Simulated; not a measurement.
## BiAs (model cell, started as zinc blende): phonon inputs changed

Aim: a phonon run on BiAs (model cell, started as zinc blende) at the usual settings, then tests of other inputs against it.

Calculated with an electronic-structure code; DFT PBEsol, scalar-relativistic, plane waves, PAW.

The structure was built from a prototype and need not be the compound's stable phase.

### 1. Set-up

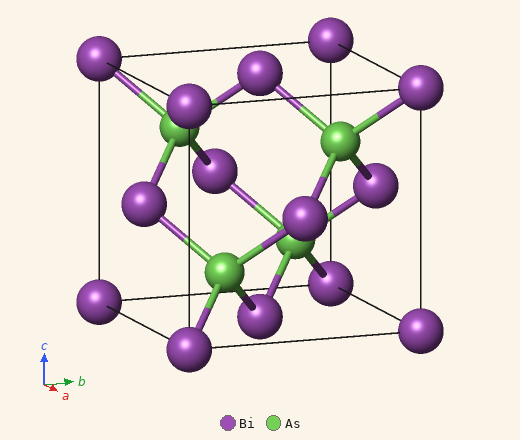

The starting structure, seen slightly off an axis (bismuth purple, arsenic green). This picture shows the conventional cell, with its axes. Bonds to atoms that aren't drawn are left out. Some periodic images of atoms are drawn too.

### 2. Zone-centre response

The cell comes from relaxations at this level that are not shown. The zone centre comes first: it holds the modes that light can see, as far as symmetry allows. No field response is asked, since the mesh shows no gap.

Input file input.yaml:

```yaml
crystal:
  lattice:
    - [0.0, 3.2992007818, 3.2992007818]
    - [3.2992007818, 0.0, 3.2992007818]
    - [3.2992007818, 3.2992007818, 0.0]
  atoms:
    - { symbol: Bi, position: [0.0, 0.0, 0.0] }
    - { symbol: As, position: [0.25, 0.25, 0.25] }
kpoints:
  mp_grid: { grid: [12, 12, 12] }
hamiltonian:
  xc: pbesol
scf:
  occupations: { method: methfessel_paxton, width: 0.15 }
output:
  eigenvalues: true
phonons:
  method: dfpt
```

On the command line:

```bash
$ dft run input.yaml --threads 4 --pin off --max-ram 7168MiB --backend cpu --events-out ev --progress --plain --runs-dir out
```

Numbers of over 12 decimals in the logs are rounded to 6 here.

Output:

```text
zone centre: on kpoints.mp_grid the ground state, and the responses unless they are solved on pairs of k-points, stand on 163 of the mesh's 1728 k-points, reduced under 8 symmetry operations, with k and −k counted as one. Each operation leaves every solved displacement unchanged or reverses it
Engine: dft, aarch64-unknown-linux-gnu
Pseudopotentials: kind: paw
Pseudopotential: Bi, paw, valence charge 15, recommended cutoff 420 eV (normal), Bi.paw
Pseudopotential: As, paw, valence charge 15, recommended cutoff 420 eV (normal), As.paw
Functional definition: PBEsol
  exchange = pbesol_x
  correlation = pbesol_c
Crystal: 2 atoms, lattice volume = 71.822 Å³
Basis set: ecut = 420 eV, 1411 PW (Γ), exchange–correlation on 64×64×64 points (8 copies of the dense FFT grid, shifted against one another)
Bands: 19, of which v1, the nominal top of the filled ones, is band 15 counted from 1 (14 counted from 0)
Symmetry: 24 space group operations
k-points: 163 of 1728 (irreducible under 8 space group operations, time reversal used)
Non-local potential: Bi, projectors of the file, l = 0: 2, l = 1: 2, l = 2: 2, l = 3: 2
Non-local potential: As, projectors of the file, l = 0: 2, l = 1: 2, l = 2: 3, l = 3: 1
PAW form: soft (Blöchl's): semilocal exchange-correlation on the pseudo side does not see the compensation charge
PAW frozen core: Bi, regenerated for the run's functional, and the local potential with it (the file was generated under x = pbe(κ = 0.804, μ = 0.219515), c = pbe(β = 0.066725))
PAW frozen core: As, regenerated for the run's functional, and the local potential with it (the file was generated under x = pbe(κ = 0.804, μ = 0.219515), c = pbe(β = 0.066725))
PAW one-centre angular grid: Bi, 590 points (default); XC on 64 Gauss nodes
PAW one-centre angular grid: As, 590 points (default); XC on 64 Gauss nodes
Initial density: superposition of atomic densities (neutral atoms: chi_scale 0, normalization atom), corrected by the library's trained network
Initial wavefunctions: pseudopotential atomic-orbital guess
Functional: x = pbesol(κ = 0.804, μ = 0.123457), c = pbesol(β = 0.046)
SCF iter   1: F=—  HF=-17054.447192 eV  |F-HF|=—  |Δ(HF+E_count)|=         —  Δρ=1.46e-3  dr2=2.08e-3  ethr=1.77e-3  ⟨swp⟩=5.7  Hψ=15041  notcnv=0
preconditioner: auto → Kerker (q_TF=auto, 2.359 Å⁻¹)  [metal: Δε(μ)=0.039 eV  Ē_g=8.919 eV  σ=0.150 eV  W_gap=0.21  n_scr=14 (ndim 8)  ℏωp=13.9 eV  f_vac=0.122  D(μ)=0.75/eV (n_scr^D=0)]
SCF iter   2: F=—  HF=-17054.445767 eV  |F-HF|=—  |Δ(HF+E_count)|=   1.42e-3  S|Δr|=    0.00e0  Δρ=8.73e-4  dr2=4.86e-4  ethr=6.94e-6  ⟨swp⟩=2.2  Hψ=6815  notcnv=0
SCF iter   3: F=—  HF=-17054.445827 eV  |F-HF|=—  |Δ(HF+E_count)|=   6.02e-5  S|Δr|=    0.00e0  Δρ=2.40e-4  dr2=5.36e-5  ethr=1.62e-6  ⟨swp⟩=2.0  Hψ=4670  notcnv=0
SCF iter   4: F=—  HF=-17054.445854 eV  |F-HF|=—  |Δ(HF+E_count)|=   2.62e-5  S|Δr|=    0.00e0  Δρ=1.08e-4  dr2=1.15e-5  ethr=1.79e-7  ⟨swp⟩=1.9  Hψ=3493  notcnv=0
SCF iter   5: F=—  HF=-17054.445860 eV  |F-HF|=—  |Δ(HF+E_count)|=   6.60e-6  S|Δr|=    0.00e0  Δρ=3.29e-5  dr2=1.85e-6  ethr=3.84e-8  ⟨swp⟩=2.0  Hψ=3592  notcnv=0
SCF iter   6: F=—  HF=-17054.445857 eV  |F-HF|=—  |Δ(HF+E_count)|=   3.58e-6  S|Δr|=    0.00e0  Δρ=1.63e-5  dr2=2.98e-7  ethr=6.17e-9  ⟨swp⟩=2.0  Hψ=5545  notcnv=0
SCF iter   7: F=—  HF=-17054.445857 eV  |F-HF|=—  |Δ(HF+E_count)|=   1.74e-7  S|Δr|=    0.00e0  Δρ=5.56e-6  dr2=2.24e-8  ethr=9.93e-10  ⟨swp⟩=2.0  Hψ=5558  notcnv=0
SCF iter   8: F=—  HF=-17054.445857 eV  |F-HF|=—  |Δ(HF+E_count)|=   3.04e-8  S|Δr|=    0.00e0  Δρ=1.21e-6  dr2=1.13e-9  ethr=7.46e-11  ⟨swp⟩=2.0  Hψ=5567  notcnv=0
SCF iter   9: F=—  HF=-17054.445857 eV  |F-HF|=—  |Δ(HF+E_count)|=   3.79e-9  S|Δr|=    0.00e0  Δρ=2.87e-7  dr2=1.41e-10  ethr=3.76e-12  ⟨swp⟩=2.0  Hψ=5564  notcnv=0
SCF iter  10: F=—  HF=-17054.445857 eV  |F-HF|=—  |Δ(HF+E_count)|=  2.18e-10  S|Δr|=    0.00e0  Δρ=1.22e-7  dr2=2.81e-11  ethr=1.00e-12  ⟨swp⟩=2.0  Hψ=3556  notcnv=0
SCF iter  11: F=-17054.445857 eV  HF=-17054.445857 eV  |F-HF|=3.64e-12  |Δ(HF+E_count)|=  1.82e-11  S|Δr|=    0.00e0  Δρ=3.06e-8  dr2=7.85e-13  ethr=1.00e-12  ⟨swp⟩=6.0  Hψ=12955  notcnv=0
SCF 1 converged in 11 iterations: F = -17054.445857 eV  dr2 = 7.85e-13
  greatest PAW one-centre occupation: 0.999 electrons in one spin orbital (limit 2), on the As atom at site 1 (counted from 0), in its partial waves of l = 2
DFPT response loops at Γ: preconditioner auto → Kerker (q_TF=auto, 2.359 Å⁻¹) (partly filled bands, converged f_vac=0.127); β = 1.00, the filter's whole step (`scf.mixing.beta` (0.50) is not read by the response loops under this deck's `scf.mixing.preconditioner`; to damp them name `kerker` or `kerker_dos`, under which they read `scf.mixing.beta`, and type it under 1.00, their step now; both keys bind the ground state too); Broyden in place of MSR1
SCF converged after 11 iterations
Stability not checked: this state was not tested for a lower state beside it, because cold or Methfessel-Paxton smearing, or corrected tetrahedra, fill the levels in a way that the test cannot read (fill_not_monotonic; see scf.lower_state_search)
Free energy (F): -17054.445857 eV
Harris-Foulkes:  -17054.445857 eV  (|F-HF|=3.64e-12)
Internal energy: -17054.447383 eV  (E = F + TS)
E sigma→0 (E₀):  -17054.446238 eV
Entropy (-TS):   0.001526 eV (0.763 meV/atom)
Fermi energy:    6.855240 eV
--- Per-component energies (eV) ---
  E_band       = -432.782505
  E_kinetic    = 404.291583
  E_local      = -3903.350942  (includes V_loc(G=0)·N_el)
  E_nonlocal   = -106.741186
  E_hartree    = 1724.746635
  E_xc         = -228.350045
  E_vxc        = -222.391083  (∫ρ·V_xc dr)
  E_paw        = -12301.095544  (= ΣΔE_a)
  E_vpaw       = -54.083681  (= ΣTr[D̂ρ^β])
  E_aug_tail   = -0.000453  (compensation charges beyond the density's cutoff)
  E_ewald      = -2645.003612
  E_core_change = 1.056181  (= ΣΔE_core)
  E_smearing   = 0.001526  (= −TS)
  E_closure    = -0.000000  (closes the sum)
  Σ components = -17054.445857   (vs F -17054.445857, Δ=0.00e0)
--- Band table (eV; the first three rows and the last of 163) ---
  k-point 0: bands = [... 11 lower, 0.1391, 5.3027, 5.3027, 5.3027, 7.8575, 7.8575, 7.8575, 10.7680]
  k-point 1: bands = [... 11 lower, -0.0336, 5.2155, 5.2155, 5.2503, 7.9279, 7.9802, 7.9802, 11.1117]
  k-point 2: bands = [... 11 lower, -0.4897, 5.0104, 5.0104, 5.0678, 8.2721, 8.2721, 8.2732, 11.8864]
  k-point 162: bands = [... 11 lower, -3.5899, 3.0564, 3.1118, 7.4594, 8.1725, 9.5225, 10.4422, 13.1510]
--- Phonons (Γ-DFPT): 2 representative perturbations + reference, on 163 of 1728 k-points (Σ response iterations 6) ---
  k mesh reduced under 8 symmetry operations, with k and −k counted as one. Each operation leaves every solved displacement unchanged or reverses it
  ASR residual: 4.998e-5 → 0.000e0 eV/Å²; symmetrization residual: 2.433e-5 eV/Å²
  ASR residual per site (eV/Å²): 5.00e-5 1.88e-5
  Γ frequencies (cm⁻¹): 0.00 0.00 0.00 158.20 158.20 158.20
  non-analytic LO–TO correction: not included (Born effective charges unavailable; polar crystals: no LO–TO splitting at Γ)
```

Wall time 22 s (4 threads of Arm Neoverse V1, shared host); peak memory 0.96 GiB; 84 s of CPU time.

This step gave:

```yaml
volume_per_atom: 35.91 Å³
gap_on_the_k_mesh: 0 eV
sum_rule_residual_before_enforcement: 5.00e-5 eV/Å²
point_group: -43m
highest_optical_mode_at_the_zone_centre_no_lo_to_term: 158.2 cm⁻¹
lowest_optical_zone_centre_mode: 158.2 cm⁻¹
```

Patterns of degenerate modes are one choice out of their space. The modes at Γ (shares of kinetic energy by element, %):

```tsv
mode	frequency (cm⁻¹)	symmetry	Bi %	As %
1	0.0	acoustic	74	26
2	0.0	acoustic	74	26
3	0.0	acoustic	74	26
4	158.2	T2	26	74
5	158.2	T2	26	74
6	158.2	T2	26	74
```

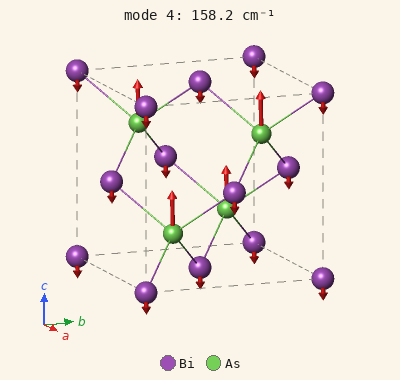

Displacement patterns of mode 4 at Γ; arrows are exaggerated. Bonds to atoms that aren't drawn are left out. Some periodic images of atoms are drawn too.

Before it was imposed, the acoustic sum rule was missed by 5.0e-5 eV/Å². Small misses are needed for a sound result but don't prove that mesh and cutoff are converged. The lowest optical mode is real, 158 cm⁻¹.

### 3. Phonons on a q mesh

Stability and thermal properties need the whole zone. Linear response on a 4×4×4 q mesh gives force constants as far as a supercell of that size would.

Changes to input.yaml since step 2:

```diff
@@ -18 +18,8 @@
   method: dfpt
+  qmesh: [4, 4, 4]
+  temperatures: { t_max: 1000, t_step: 50 }
+  qpath:
+    path:
+      - [[0.0, 0.0, 0.0], [-0.5, -0.5, 0.0], [-0.375, -0.375, 0.25]]
+      - [[-0.375, 0.0, 0.375], [0.0, 0.0, 0.0], [0.0, 0.0, 0.5], [-0.5, -0.25, 0.25], [-0.5, -0.5, 0.0]]
+    npoints: 10
```

Output:

```text
Warning: phonons: the dynamical matrix that this run interpolates holds no multipole term above the dipole-dipole one, and a site of this crystal is no centre of inversion, so its interpolated transverse optical and acoustic branches and sound speeds can stay off near Gamma, and the density of states and the thermodynamics with them. What a run solves at a wave vector of phonons.qpoints, Gamma apart, where the deck admits one, is free of this, and under fd what a larger phonons.supercell samples
[...]
Crystal: 2 atoms, lattice volume = 71.822 Å³
Basis set: ecut = 420 eV, 1411 PW (Γ), exchange–correlation on 64×64×64 points (8 copies of the dense FFT grid, shifted against one another)
Bands: 19, of which v1, the nominal top of the filled ones, is band 15 counted from 1 (14 counted from 0)
Symmetry: 24 space group operations
k-points: 72 of 1728 (time reversal used)
[...]
SCF iter   1: F=—  HF=-17054.447067 eV  |F-HF|=—  |Δ(HF+E_count)|=         —  Δρ=1.48e-3  dr2=2.09e-3  ethr=1.77e-3  ⟨swp⟩=5.7  Hψ=6636  notcnv=0
[...]
SCF iter  11: F=-17054.445857 eV  HF=-17054.445857 eV  |F-HF|=0.00e0  |Δ(HF+E_count)|=  1.09e-11  S|Δr|=    0.00e0  Δρ=3.12e-8  dr2=8.53e-13  ethr=1.00e-12  ⟨swp⟩=6.0  Hψ=5706  notcnv=0
SCF 1 converged in 11 iterations: F = -17054.445857 eV  dr2 = 8.53e-13
[...]
iter 1 solved again at ethr=1.49e-7 eV; its pass at ethr=3.10e-3 eV (dr2=4.46e-5 eV) is discarded
SCF iter   1: F=—  HF=-17054.445852 eV  |F-HF|=—  |Δ(HF+E_count)|=         —  Δρ=3.89e-7  dr2=7.79e-11  ethr=1.49e-7  ⟨swp⟩=3.3  Hψ=10508  notcnv=0
eigensolver tolerance schedule: the retry pair's looser diagonalisation over-reported the residual by 572531.77 of it (diagonalisation noise at an unbounded share of the residual, at the tolerance the schedule requests for it); recorded, not acted on — ethr = c·dr2/N_el stays at c = 1.0e-1
[...]
SCF iter   2: F=—  HF=-17054.445857 eV  |F-HF|=—  |Δ(HF+E_count)|=   4.75e-6  S|Δr|=    0.00e0  Δρ=2.33e-7  dr2=2.94e-11  ethr=1.00e-12  ⟨swp⟩=4.0  Hψ=4486  notcnv=0
[...]
SCF iter   4: F=-17054.445857 eV  HF=-17054.445857 eV  |F-HF|=7.28e-12  |Δ(HF+E_count)|=  3.64e-12  S|Δr|=    0.00e0  Δρ=1.08e-7  dr2=6.16e-12  ethr=1.00e-12  ⟨swp⟩=3.5  Hψ=3687  notcnv=0
SCF 2 converged in 4 iterations: F = -17054.445857 eV  dr2 = 6.16e-12
phonons: the bands overlap, so this run is a metal and interpolates without the dipole-dipole term. If the crystal is really an insulator or semiconductor, its LO-TO splitting is missing
NSCF: frozen V_eff on 72 k-points
WARN: eigensolver did not converge in 2 slots of this pass, the one above among them; of largest residual over every band (k=26): 1 band(s) unlocked (lowest unlocked band 18, counted from 0; max residual 1.10e-5 eV among the unlocked bands, 1.10e-5 eV over every band); of lowest unlocked band (k=26): band 18
[...]
DFPT response loops at q = (0, 0, 0) (fractional): preconditioner auto → Kerker (q_TF=auto, 2.359 Å⁻¹) (partly filled bands, converged f_vac=0.127); β = 1.00, the filter's whole step (`scf.mixing.beta` (0.50) is not read by the response loops under this deck's `scf.mixing.preconditioner`; to damp them name `kerker` or `kerker_dos`, under which they read `scf.mixing.beta`, and type it under 1.00, their step now; both keys bind the ground state too); Broyden in place of MSR1
[...]
SCF converged after 11 iterations
[...]
Free energy (F): -17054.445857 eV
[...]
Internal energy: -17054.447383 eV  (E = F + TS)
E sigma→0 (E₀):  -17054.446238 eV
Entropy (-TS):   0.001526 eV (0.763 meV/atom)
Fermi energy:    6.855240 eV
[...]
--- Band table (eV; the first three rows and the last of 72) ---
  k-point 0: bands = [... 11 lower, 0.1391, 5.3027, 5.3027, 5.3027, 7.8575, 7.8575, 7.8575, 10.7680]
  k-point 1: bands = [... 11 lower, -0.0336, 5.2155, 5.2155, 5.2503, 7.9279, 7.9802, 7.9802, 11.1117]
  k-point 2: bands = [... 11 lower, -0.4897, 5.0104, 5.0104, 5.0678, 8.2721, 8.2721, 8.2732, 11.8864]
  k-point 71: bands = [... 11 lower, -3.5899, 3.0564, 3.1118, 7.4594, 8.1725, 9.5225, 10.4422, 13.1510]
--- Phonons (Γ-DFPT): 2 representative perturbations + reference (Σ response iterations 6) ---
  ASR residual: 5.098e-5 → 0.000e0 eV/Å²; symmetrization residual: 2.454e-5 eV/Å²
  ASR residual per site (eV/Å²): 5.10e-5 1.82e-5
  Γ frequencies (cm⁻¹): 0.00 0.00 0.00 158.20 158.20 158.20
--- Phonons (arbitrary-q DFPT): 8 irreducible q on the 4×4×4 mesh ---
  q = [0.0000, 0.0000, 0.0000] (star 1, of the zone-centre solve; hermiticity 9.67e-6, symmetrization 1.22e-11): -0.00 -0.00 0.00 158.20 158.20 158.20
  q = [0.0000, 0.0000, 0.2500] (star 8, 2 solved perturbations on 936 of 1728 k-point pairs; hermiticity 5.80e-6, symmetrization 8.85e-9): -16.20 -16.20 39.83 145.83 150.97 150.97
[...]
q = [0.0000, 0.2500, 0.2500] (star 6, 4 solved perturbations in 1608 linear systems a pass and spin channel, the states on 510 of 1728 k-point pairs; hermiticity 1.04e-5, symmetrization 1.30e-8): -35.66 -35.66 54.83 133.71 133.71 146.48
[...]
sum rule: each row above includes the acoustic sum rule's correction from the zone centre's row sums; it moved no ω² by more than (0.26 cm⁻¹)²
  mesh force constants: q→R imaginary residual 2.01e-18; ASR residual 5.098e-5 → 0.000e0 eV/Å²; symmetrization residual 2.665e-15 eV/Å²
  interpolated dispersion: 62 rows × 6 modes
  density of states and harmonic sums: on the 16×16×16 q-mesh, interpolated from the force constants of a 4×4×4 supercell (no non-analytic term)
  largest difference from the sums on the solved wave vectors: F 6.12e-2 eV, S 7.68e-5 and C_V 1.55e-5 eV/K
  zero-point energy: 0.030416 eV/cell   skipped modes (ω ≤ 0): 196, of them read as no rigid motion or as one in doubt: 193 (1.334e0 modes/cell left out, lowest -35.66 cm⁻¹)   left out of the sums: 2.23e-1 of the cell's modes: C_V's classical limit lies that fraction below 3 k_B per atom; for a crystal, a wire or a layer, F and S can be off by more, and a phonons.interpolated_qmesh denser along its periods is the remedy for the sampling
```

It took 9.9 min on 4 threads; peak memory 4.3 GiB.

This step gave:

- sum-rule residual before enforcement: 5.10e-5 eV/Å²
- lowest frequency on the path: -35.66 cm⁻¹
- highest frequency on the path or at a solved wavevector: 158.2 cm⁻¹
- lowest mode on the q mesh (acoustic modes at Γ apart): -35.66 cm⁻¹

Frequencies (cm⁻¹) solved at each irreducible wavevector; negative means imaginary. Frequencies by wavevector, by row:

```tsv
q in reciprocal lattice units	star	mode 1	mode 2	mode 3	mode 4	mode 5	mode 6
0 0 0	1	0	0	0	158.2	158.2	158.2
0 0 0.25	8	-16.2	-16.2	39.8	145.8	151	151
0 0 -0.5	4	8.6	8.6	76.8	134	148.2	148.2
0 0.25 0.25	6	-35.7	-35.7	54.8	133.7	133.7	146.5
0 0.25 -0.5	24	-14.1	-5.5	77.1	128.2	130.8	141.5
0 0.25 -0.25	12	-20.4	9.3	71	137.3	142.1	144.8
0 -0.5 -0.5	3	21.4	21.4	74.1	111.3	111.3	143.5
0.25 -0.5 -0.25	6	-23	31.4	78.9	120.9	126.8	133.6
```

Symmetry leaves 8 wavevectors to solve. The lowest mode among them, the acoustic zeros apart, lies at q = (0, 0.25, 0.25) and is imaginary, 35.7i cm⁻¹, so the energy falls along it.

(Continued in part 2 of 2.)

[Logs are printed without paths, hosts, clocks, repeated set-up lines and the standing remarks that a program may print on its own settings, such as how far it seeks lower states.]

[Hosts, paths, dates, database ids (printed as entryN), source tags and the programs' standing remarks are cut or masked in the printed files.]
